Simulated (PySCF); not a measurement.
# H₅SeO+, a complex of two parts: interaction energy, part 4 of 4

PySCF 2.14.0. Atoms count from 0, parts from 1. Earlier steps stand in the parts before.

### 10 Coupled-cluster interaction energy: CCSD(T) and MP2, 3.75 Å

Job settings and geometry (Å):

```
{"job": {"kind": "intercc", "basis": "aug-cc-pVDZ", "basis_mid": "aug-cc-pVTZ", "basis_large": "aug-cc-pVQZ"}, "charge": 1, "multiplicity": 1, "parts": [{"atoms": "0-3", "charge": 1, "multiplicity": 1}, {"atoms": "4-6", "charge": 0, "multiplicity": 1}]}
O      0.053879     0.017442     0.245610
H     -0.372933    -0.846363     0.121822
H     -0.403796     0.682921    -0.294167
H      1.187389    -0.005783     0.077632
Se     4.919445    -0.033367    -0.316984
H      5.104117     1.203634     0.459546
H      5.131745    -0.867167     0.877620
```

Level: CCSD(T)/aug-cc-pVDZ and MP2/aug-cc-pVTZ, aug-cc-pVQZ counterpoise interaction energy, frozen core, gas phase.

What it wrote:

```text
part 1, own basis, geometry of the cluster: E = -76.3177144567 (as before)

part 2, own basis, geometry of the cluster: E = -2401.0489100977 (as before)

part 1, own basis, relaxed alone: E = -76.3397532471 (as before)

part 2, own basis, relaxed alone: E = -2401.0489940218 (as before)

cluster
final grid: 6640 points
cycle   1  E = -2477.3764698717  dE = -4.149e-03  |g| = 2.631e-02  |ddm| = 2.928e-01
cycle   2  E = -2477.3770291552  dE = -5.593e-04  |g| = 9.150e-03  |ddm| = 8.700e-02
cycle   3  E = -2477.3771404552  dE = -1.113e-04  |g| = 4.060e-03  |ddm| = 3.171e-02
cycle   4  E = -2477.3771677195  dE = -2.726e-05  |g| = 5.936e-04  |ddm| = 2.295e-02
cycle   5  E = -2477.3771679815  dE = -2.620e-07  |g| = 1.684e-04  |ddm| = 2.568e-03
cycle   6  E = -2477.3771679912  dE = -9.655e-09  |g| = 4.336e-05  |ddm| = 4.246e-04
cycle   7  E = -2477.3771679922  dE = -1.038e-09  |g| = 9.218e-06  |ddm| = 1.463e-04
cycle   8  E = -2477.3771679923  dE = -8.276e-11  |g| = 2.790e-06  |ddm| = 3.437e-05
converged SCF energy = -2477.3771679923

part 1 in the basis of the cluster
final grid: 6640 points
cycle   1  E = -76.3177291243  dE = -1.476e-05  |g| = 6.654e-04  |ddm| = 1.537e-01
cycle   2  E = -76.3177292713  dE = -1.470e-07  |g| = 7.535e-05  |ddm| = 1.468e-02
cycle   3  E = -76.3177292734  dE = -2.084e-09  |g| = 5.940e-06  |ddm| = 1.735e-03
cycle   4  E = -76.3177292734  dE = -1.157e-11  |g| = 3.017e-06  |ddm| = 3.612e-05
converged SCF energy = -76.3177292734

part 2 in the basis of the cluster
final grid: 6640 points
cycle   1  E = -2401.0489280719  dE = -1.905e-05  |g| = 8.674e-04  |ddm| = 1.299e-01
cycle   2  E = -2401.0489284721  dE = -4.003e-07  |g| = 1.522e-04  |ddm| = 1.571e-02
cycle   3  E = -2401.0489284878  dE = -1.563e-08  |g| = 1.986e-05  |ddm| = 2.680e-03
cycle   4  E = -2401.0489284880  dE = -1.910e-10  |g| = 7.477e-06  |ddm| = 1.047e-04
converged SCF energy = -2401.0489284880

Interaction energy (kcal/mol)
  counterpoise       -6.917
  uncorrected        -7.189
  dispersion part     0.000
  deformation        10.913
  binding             3.997

Decomposition of the uncorrected value (kcal/mol)
  electrostatic      -3.702
  Pauli               0.127
  orbital            -3.042
  dispersion          0.000
  correlation        -0.572

Charge of each part in the cluster: 0.986 0.014
part 1, own basis, geometry of the cluster: E = -76.3232014151 (as before)

part 2, own basis, geometry of the cluster: E = -2401.0522327135 (as before)

part 1, own basis, relaxed alone: E = -76.3454437696 (as before)

part 2, own basis, relaxed alone: E = -2401.0523250812 (as before)

cluster
final grid: 6640 points
cycle   1  E = -2477.3852290329  dE = -4.158e-03  |g| = 2.831e-02  |ddm| = 2.687e-01
cycle   2  E = -2477.3858005836  dE = -5.716e-04  |g| = 9.919e-03  |ddm| = 9.732e-02
cycle   3  E = -2477.3859092269  dE = -1.086e-04  |g| = 4.431e-03  |ddm| = 3.696e-02
cycle   4  E = -2477.3859421130  dE = -3.289e-05  |g| = 6.724e-04  |ddm| = 2.596e-02
cycle   5  E = -2477.3859424221  dE = -3.091e-07  |g| = 2.219e-04  |ddm| = 3.603e-03
cycle   6  E = -2477.3859424352  dE = -1.311e-08  |g| = 5.163e-05  |ddm| = 8.562e-04
cycle   7  E = -2477.3859424366  dE = -1.315e-09  |g| = 1.084e-05  |ddm| = 2.011e-04
cycle   8  E = -2477.3859424367  dE = -1.023e-10  |g| = 3.652e-06  |ddm| = 4.217e-05
converged SCF energy = -2477.3859424367

part 1 in the basis of the cluster
final grid: 6640 points
cycle   1  E = -76.3232075983  dE = -6.326e-06  |g| = 3.974e-04  |ddm| = 1.196e-01
cycle   2  E = -76.3232076487  dE = -5.037e-08  |g| = 4.046e-05  |ddm| = 1.016e-02
cycle   3  E = -76.3232076492  dE = -5.935e-10  |g| = 1.903e-06  |ddm| = 1.095e-03
converged SCF energy = -76.3232076492

part 2 in the basis of the cluster
final grid: 6640 points
cycle   1  E = -2401.0522351306  dE = -3.222e-06  |g| = 3.328e-04  |ddm| = 8.424e-02
cycle   2  E = -2401.0522351966  dE = -6.592e-08  |g| = 5.489e-05  |ddm| = 1.177e-02
cycle   3  E = -2401.0522351989  dE = -2.314e-09  |g| = 5.010e-06  |ddm| = 2.233e-03
cycle   4  E = -2401.0522351989  dE = -1.683e-11  |g| = 1.470e-06  |ddm| = 9.353e-05
converged SCF energy = -2401.0522351989

Interaction energy (kcal/mol)
  counterpoise       -6.891
  uncorrected        -7.081
  dispersion part     0.000
  deformation        11.163
  binding             4.272

Decomposition of the uncorrected value (kcal/mol)
  electrostatic      -3.672
  Pauli               0.134
  orbital            -3.057
  dispersion          0.000
  correlation        -0.487

Charge of each part in the cluster: 0.986 0.014
part 1 in the basis of the cluster: E(HF) = -76.296127659  E2 = -0.217489897  E(CCSD corr) = -0.227888822  (T) = -0.004747051
part 2 in the basis of the cluster: E(HF) = -2400.974644077  E2 = -0.156212951  E(CCSD corr) = -0.176733149  (T) = -0.005009893
cluster: E(HF) = -2477.281611380  E2 = -0.374279663  E(CCSD corr) = -0.404944972  (T) = -0.009926279

Counterpoise interaction energy (kcal/mol)
  hf_small                  -6.802
  mp2_small                 -7.164
  ccsd_small                -7.005
  ccsdt_small               -7.111
  hf_large                  -6.589
  mp2_large                 -6.891
  hf_middle                 -6.595
  mp2_middle                -6.917
  scs_mp2_large             -6.764
  mp2_limit                 -6.877
  ccsdt_less_mp2             0.053
  ccsdt_limit_estimate      -6.824
  bsse_mp2_large             0.191
```

It took 3.7 min on 1 thread of Arm Neoverse N1, shared host; peak memory 1.4 GiB.

Contacts at this geometry (a selection, picked against the atoms' radii; other short pairs can be missing):

| atoms | distance (Å) | kind (by distance and angle) | angle (°) |
| --- | --- | --- | --- |
| H3···Se4 | 3.75 | beyond van der Waals contact | – |

Differences are taken before rounding.

```csv
method,interaction energy (kcal/mol),"from CCSD(T), limit estimate (kcal/mol)"
HF/aug-cc-pVDZ,-6.80,+0.02
MP2/aug-cc-pVDZ,-7.16,-0.34
CCSD/aug-cc-pVDZ,-7.00,-0.18
CCSD(T)/aug-cc-pVDZ,-7.11,-0.29
HF/aug-cc-pVQZ,-6.59,+0.24
MP2/aug-cc-pVQZ,-6.89,-0.07
SCS-MP2/aug-cc-pVQZ,-6.76,+0.06
"MP2, extrapolated",-6.88,-0.05
"CCSD(T), limit estimate",-6.82,0
```

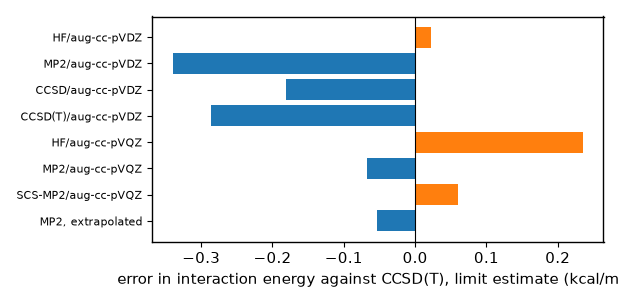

How far each level lands from CCSD(T), limit estimate.

These energies keep the parts at their geometry in the cluster; deforming them to it costs 11.16 kcal/mol (MP2).

### 11 The curve

Counterpoise interaction energies (kcal/mol):

```
H3···Se4 (Å)      HF  MP2 limit  CCSD(T) estimate     time
        1.69  -24.46     -32.30            -31.24  3.6 min
        1.78  -27.35     -34.44            -33.53  3.7 min
        1.88  -28.58     -34.97            -34.21  3.8 min
        1.97  -28.67     -34.42            -33.79  3.7 min
        2.06  -28.02     -33.17            -32.66  3.7 min
        2.35  -23.85     -27.45            -27.25  3.7 min
        2.81  -15.92     -17.70            -17.70  3.7 min
        3.75   -6.59      -6.88             -6.82  3.7 min
```

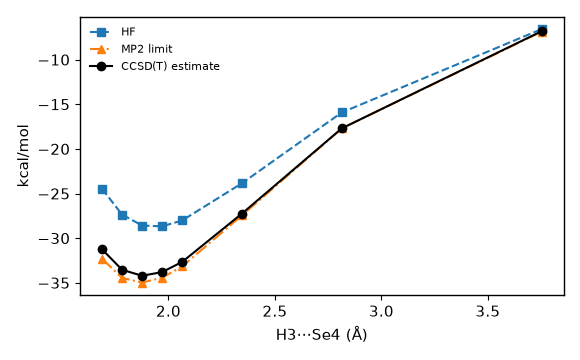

Interaction energy along the rigid scan.

### 12 What came out

This closing draws on all 4 parts.

| quantity | value |
| --- | --- |
| rotational constants (main isotopes) | 86.67, 3.52, 3.49 GHz |
| CCSD(T) estimate at 1.69 Å | -31.24 kcal/mol |
| CCSD(T) estimate at 1.78 Å | -33.53 kcal/mol |
| CCSD(T) estimate at 1.88 Å | -34.21 kcal/mol |
| CCSD(T) estimate at 1.97 Å | -33.79 kcal/mol |
| CCSD(T) estimate at 2.06 Å | -32.66 kcal/mol |
| CCSD(T) estimate at 2.35 Å | -27.25 kcal/mol |
| CCSD(T) estimate at 2.81 Å | -17.70 kcal/mol |
| CCSD(T) estimate at 3.75 Å | -6.82 kcal/mol |

In words: The start of the PBE0/def2-TZVPD relaxation was shaken at random by about 0.01 Å, so part of the energy gained, and of the first lengths quoted, undoes that. Over 12 steps the energy fell by 0.225 eV; of the close pairs, O0–H3 changed most, 1.582 to 1.146 Å. At 1.88 Å H3 is shared between O0 (1.15 Å) and Se4 (1.88 Å): a shared proton, so the energy depends on which part it is counted to. Along the rigid scan the CCSD(T) estimate is lowest at 1.88 Å (-34.21 kcal/mol), where MP2 at the limit misses it by -0.77 and Hartree-Fock by +5.63.
